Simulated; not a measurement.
# States layer by layer in 1T-GeTe₂ under 1T-MnSTe

The density of states of 1T-GeTe₂ under 1T-MnSTe, projected onto the atoms of each layer (PBE-D3(BJ), 18 × 18 k-points in the plane). Symbols along the top name the layers, the dashed line is the Fermi level. The brightest or darkest 1 % of values share one colour.

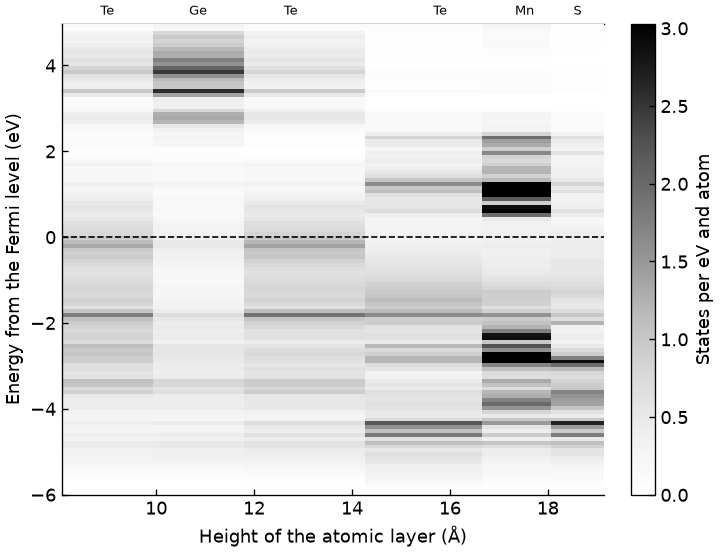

Within 1 eV of the Fermi level the Mn layer at 17.5 Å has the most states, 1.02 per eV and atom, and the Ge layer at 10.9 Å the fewest, 0.29. Spin–orbit coupling is left out. Both sheets share one cell in the plane, so at least one of them is strained.

Values given without a source come from calculations.

Cost of the run (SCF, bands and DOS, PBE-D3(BJ), spin-polarised, MnGeTe3S, 6 atoms, k-mesh 18×18×1, cutoff 420 eV): 93 s of wall time on 4 threads of Arm Neoverse V1, shared host.
